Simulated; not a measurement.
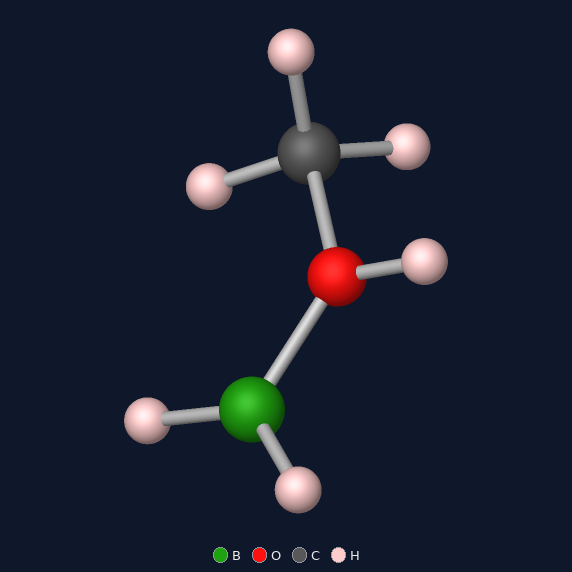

(Drawn from a calculation with the program.)

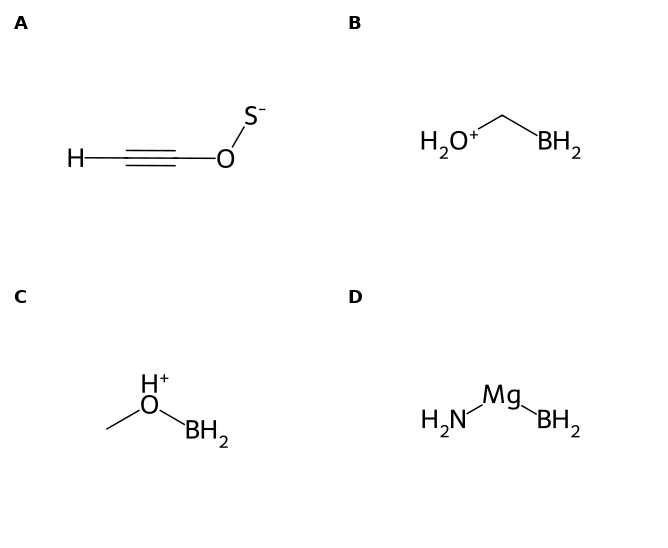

**Which structural formula matches the 3D model?**

C, `B[OH+]C`.

Timing: 4 timed runs behind this (inputs of 5 to 9 atoms) took 11 to 28 s of wall time each, on 2 threads of various Arm Neoverse and Intel Xeon processors. The hosts were shared with other jobs. The program was a development build.
